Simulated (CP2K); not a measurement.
# PBE/TZV2P-MOLOPT-PBE-GTH (core potential) run of Cu2 (SMILES [Cu][Cu])

Aim: the energy change on altering one bond length of Cu2 at PBE/TZV2P-MOLOPT-PBE-GTH (core potential), from 2 runs. 

The calculation is run with CP2K 2026.2.

2 further runs of the same task are left out: 2 set aside as unsound or not needed.

## Step 1: The molecule

Cu2: 2 atoms, total charge 0, spin state singlet. As SMILES, `[Cu][Cu]`. Geometry: the measured bond length.

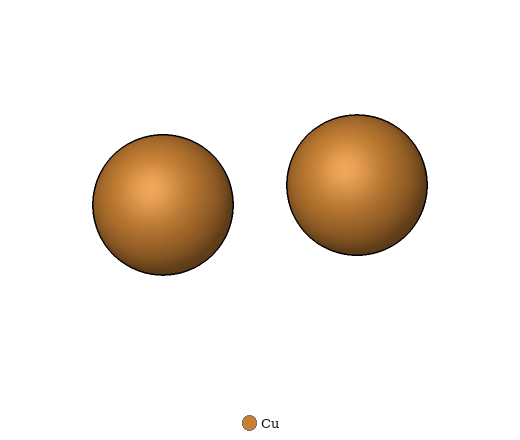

Viewed from a chosen angle; copper orange.

## Step 2: A single-point energy at PBE/TZV2P-MOLOPT-PBE-GTH (core potential)

molecule.xyz

```xyz
2

Cu     0.000000     0.000000     0.000000
Cu     0.000000     0.000000     2.219700
```

qs.inp

```
&GLOBAL
    PROJECT_NAME qs
    RUN_TYPE ENERGY
    PRINT_LEVEL MEDIUM
&END

&FORCE_EVAL
    METHOD Quickstep
    &DFT
        BASIS_SET_FILE_NAME BASIS_MOLOPT_UZH
        POTENTIAL_FILE_NAME POTENTIAL_UZH
        CHARGE 0
        MULTIPLICITY 1
        &QS
            METHOD GPW
            EPS_DEFAULT 1.0E-10
        &END
        &MGRID
            CUTOFF 400
            REL_CUTOFF 50
            NGRIDS 4
        &END
        &POISSON
            PERIODIC NONE
            POISSON_SOLVER MULTIPOLE
        &END
        &SCF
            SCF_GUESS ATOMIC
            EPS_SCF 1.0E-06
            MAX_SCF 50
            &OT ON
                MINIMIZER DIIS
                PRECONDITIONER FULL_ALL
            &END
            &OUTER_SCF
                EPS_SCF 1.0E-06
                MAX_SCF 10
            &END
        &END
        &XC
            &XC_FUNCTIONAL PBE
            &END
        &END
        &PRINT
            &MOMENTS
                PERIODIC F
                REFERENCE COM
                MAX_MOMENT 1
            &END
            &MO_CUBES
                NLUMO 3
                NHOMO -1
                WRITE_CUBE F
            &END
            &HIRSHFELD OFF
            &END
        &END
    &END
    &SUBSYS
        &CELL
            ABC [angstrom] 7 7 9.2
            PERIODIC NONE
        &END
        &TOPOLOGY
            COORD_FILE_NAME molecule.xyz
            COORD_FILE_FORMAT XYZ
            &CENTER_COORDINATES
            &END
        &END
        &KIND Cu
            BASIS_SET TZV2P-MOLOPT-PBE-GTH-q11
            POTENTIAL GTH-PBE-q11
        &END
    &END
&END
```

Run with:

```console
OMP_NUM_THREADS=1 cp2k.psmp -i qs.inp > qs.out 2>&1
```

The log of the run:

```text
CP2K| version string:                                       CP2K version 2026.2
[...]
 GLOBAL| Method name                                                        CP2K
[...]
 GLOBAL| Run type                                                         ENERGY
[...]
 DFT| Spin restricted Kohn-Sham (RKS) calculation                            RKS
 DFT| Multiplicity                                                             1
[...]
 DFT| Charge                                                                   0
[...]
 FUNCTIONAL| PBE:
 QS| Method:                                                                 GPW
[...]
 QS| Density cutoff [a.u.]:                                                200.0
[...]
 QS| Relative density cutoff [a.u.]:                                        25.0
[...]
                             - Atoms:                                          2
[...]
                             - Spherical basis functions:                     82
[...]
 Number of electrons:                                                         22
[...]
     1 OT DIIS     0.15E+00    0.6     0.16374196       -94.8915340017 -9.49E+01
[...]
     5 OT DIIS     0.15E+00    0.5     0.00000087       -95.4055324628 -1.99E-10
  *** SCF run converged in     5 steps ***
[...]
  Overlap energy of the core charge distribution:               0.00000055280617
  Self energy of the core charge distribution:               -129.33650628091297
  Core Hamiltonian energy:                                     44.67843953517077
  Hartree energy:                                               4.61915710722670
  Exchange-correlation energy:                                -15.36662337711518
  Total energy:                                               -95.40553246282451
[...]
                     Mulliken Population Analysis
 #  Atom  Element  Kind  Atomic population                           Net charge
       1     Cu       1         11.000000                              0.000000
       2     Cu       1         11.000000                             -0.000000
 # Total charge                             22.000000                  0.000000
[...]
  Dipole moment [Debye]
    X=  0.9917268E-05 Y=  0.1804753E-04 Z=  0.9335784E-06  Total=      0.0000206
[...]
 HOMO - LUMO gap [eV] :    1.318703
 ENERGY| Total FORCE_EVAL ( QS ) energy [hartree]            -95.405532462824510
[...]
```

Wall time 32 s (1 thread of Arm Neoverse V2, shared host); peak memory 0.47 GiB.

## Step 3: The distorted shape, same level

qs.inp

```
&force_eval
 method QS
 &dft
  basis_set_file_name BASIS_MOLOPT_UZH
  potential_file_name POTENTIAL_UZH
  charge 0
  multiplicity 1
  &qs
   method GPW
   eps_default 1.0E-10
  &end
  &mgrid
   cutoff 400
   rel_cutoff 50
   ngrids 4
  &end
  &poisson
   periodic NONE
   poisson_solver MULTIPOLE
  &end
  &scf
   scf_guess ATOMIC
   eps_scf 1.0E-06
   max_scf 40
   &ot ON
    minimizer DIIS
    preconditioner FULL_SINGLE_INVERSE
   &end
   &outer_scf
    eps_scf 1.0E-06
    max_scf 10
   &end
  &end
  &xc
   &xc_functional PBE
   &end
  &end
  &print
   &moments
    periodic F
    reference COM
    max_moment 1
   &end
   &mo_cubes
    nlumo 3
    nhomo -1
    write_cube F
   &end
   &hirshfeld OFF
   &end
  &end
 &end
 &subsys
  &cell
   abc [angstrom] 7 7 11
   periodic NONE
  &end
  &coord
   UNIT bohr
   Cu     0.0000000     0.0000000    -3.3557757
   Cu     0.0000000     0.0000000     4.1946251
  &end
  &topology
   &center_coordinates
   &end
  &end
  &kind Cu
   basis_set TZV2P-MOLOPT-PBE-GTH-q11
   potential GTH-PBE-q11
  &end
 &end
&end

&global
 project_name qs
 run_type ENERGY
 print_level MEDIUM
&end
```

Run with:

```console
OMP_NUM_THREADS=1 cp2k.psmp -i qs.inp -o qs.out
```

The log of the run:

```text
CP2K| version string:                                       CP2K version 2026.2
[...]
 GLOBAL| Method name                                                        CP2K
[...]
 GLOBAL| Run type                                                         ENERGY
[...]
 DFT| Spin restricted Kohn-Sham (RKS) calculation                            RKS
 DFT| Multiplicity                                                             1
[...]
 DFT| Charge                                                                   0
[...]
 FUNCTIONAL| PBE:
 QS| Method:                                                                 GPW
[...]
 QS| Density cutoff [a.u.]:                                                200.0
[...]
 QS| Relative density cutoff [a.u.]:                                        25.0
[...]
                             - Atoms:                                          2
[...]
                             - Spherical basis functions:                     82
[...]
 Number of electrons:                                                         22
[...]
     1 OT DIIS     0.80E-01    0.6     0.11815476       -94.9646161107 -9.50E+01
[...]
     5 OT DIIS     0.80E-01    0.9     0.00000095       -95.3286911902 -2.78E-10
  *** SCF run converged in     5 steps ***
[...]
  Overlap energy of the core charge distribution:               0.00000000000000
  Self energy of the core charge distribution:               -129.33650628091297
  Core Hamiltonian energy:                                     44.79942271756633
  Hartree energy:                                               4.55090103580026
  Exchange-correlation energy:                                -15.34250866266637
  Total energy:                                               -95.32869119021274
[...]
                     Mulliken Population Analysis
 #  Atom  Element  Kind  Atomic population                           Net charge
       1     Cu       1         11.000000                             -0.000000
       2     Cu       1         11.000000                              0.000000
 # Total charge                             22.000000                 -0.000000
[...]
  Dipole moment [Debye]
    X= -0.1279325E-06 Y= -0.1774596E-05 Z=  0.1121546E-05  Total=      0.0000021
[...]
 HOMO - LUMO gap [eV] :    0.414354
 ENERGY| Total FORCE_EVAL ( QS ) energy [hartree]            -95.328691190212737
[...]
```

Run time: 33 s. Hardware: 1 thread of Arm Neoverse V2, shared host; peak memory 0.51 GiB.

## Step 4: Outcome

At PBE/TZV2P-MOLOPT-PBE-GTH (core potential):

```
                                                           quantity         value
                                          first shape: total energy  -95.40553 Eh
                                         first shape: dipole moment        0.00 D
                                           first shape: HOMO energy      -4.41 eV
                                           first shape: LUMO energy      -3.09 eV
                                         first shape: HOMO–LUMO gap       1.32 eV
                                      distorted shape: total energy  -95.32869 Eh
                                     distorted shape: dipole moment        0.00 D
                                       distorted shape: HOMO energy      -4.56 eV
                                       distorted shape: LUMO energy      -4.15 eV
                                     distorted shape: HOMO–LUMO gap       0.41 eV
energy change with the Cu1–Cu2 bond stretched from 2.220 to 3.995 Å      2.091 eV
```

**Reading.** One bond (distorted shape) is far stretched, which a spin-restricted single reference describes badly; a broken-symmetry solution may lie lower. With the Cu1–Cu2 bond stretched from 2.220 to 3.995 Å the energy rises by 2.09 eV (202 kJ/mol). The first shape isn't relaxed at this level, so the change isn't measured from a minimum. A restricted reference can't describe the breaking bond well at this length.
